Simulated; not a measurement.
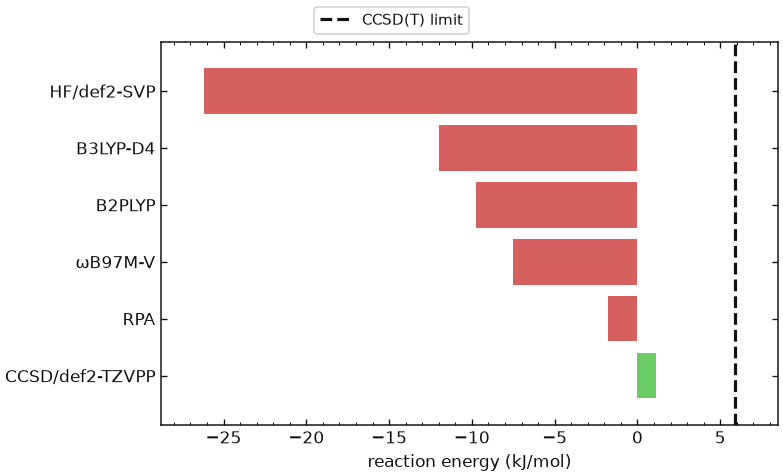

Electronic reaction energy of C₄H₁₁N (CCNCC) + HF (F) → C₃H₈FN (CCNCF) + CH₄ (C) (SMILES in brackets) at several levels (functionals in def2-TZVPP unless a basis is named), isolated molecules at PBE0-D4 triple-zeta geometries, minima by their frequencies, no zero-point or thermal terms. The line is frozen-core CCSD(T) at the basis limit (MP2 extrapolated from triple and quadruple zeta, plus CCSD(T) less MP2 in a smaller set). B2PLYP and RPA hold a correlation term that converges slowly with the basis, so part of the distance to the limit is basis error. No dispersion term is added to B2PLYP. The distance of HF/def2-SVP and CCSD/def2-TZVPP to the limit includes basis error. The limit lies 4.1 kJ/mol from CCSD(T)/def2-TZVPP, so the line itself is uncertain by a part of that.

**What range do the values span, the line included?**

From −26.2 kJ/mol (HF/def2-SVP) to 5.9 kJ/mol (CCSD(T) limit).

**What do zero-point energy and temperature add?**

Zero-point change 1.4 kJ/mol; at 298.15 K and 1 bar the CCSD(T) limit plus thermal terms gives an enthalpy of reaction of 6.6 and a free energy of 5.8 kJ/mol (harmonic PBE0-D4 modes, ideal gas).

Note: one conformer of each flexible molecule.
